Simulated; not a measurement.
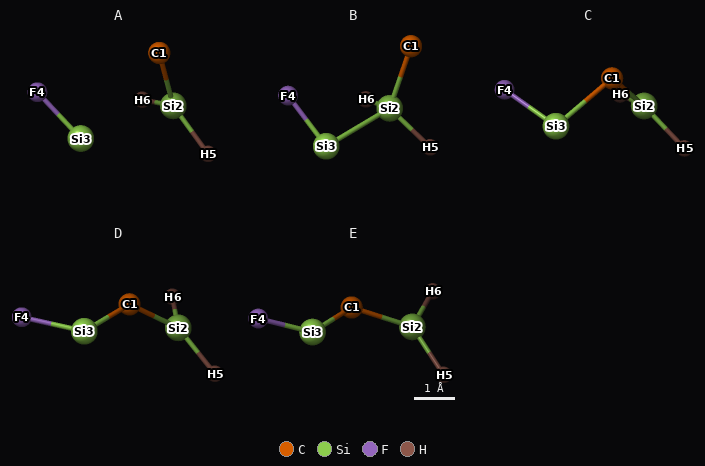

5 geometries from one relaxation of CH₂FSi₂ (charge +1), in shuffled order. Style: ball-and-stick. Shown at a tilt.



Method: RKS PBE-D4/def2-SVP. Set-up: force threshold 0.03 eV/Å; at most 250 steps.

### Order the frames from highest to lowest energy.

B, A, C, D, E. They are steps 0, 5, 9, 13, 23, at +495.4 kJ/mol, +298.7 kJ/mol, +135.4 kJ/mol, +28.2 kJ/mol relative to the last. C1 moves most after the best rigid fit: 1.93 Å. Largest moves by element: C 1.93 Å, H 1.85 Å, F 1.44 Å, Si 1.01 Å. Near-neighbour distances that change, for instance: C1–Si3 3.308 → 1.699 Å, Si2–Si3 2.040 → 3.188 Å, Si2–H5 1.420 → 1.492 Å, C1–Si2 1.777 → 1.758 Å. New bonds form: C1–Si3 (3.31 → 1.70 Å). Bonds break: Si2–Si3 (2.04 → 3.19 Å). Among the angles between lasting bonds that change: C1–Si2–H5 115.0° → 125.2°, H5–Si2–H6 109.7° → 119.6°, C1–Si2–H6 108.3° → 115.2°. Over 23 geometry steps the energy falls by 495.4 kJ/mol. The largest force component goes from 4.9 to 0.019 eV/Å. Cost: 26 s on 2 threads of Arm Neoverse V2 (shared host).
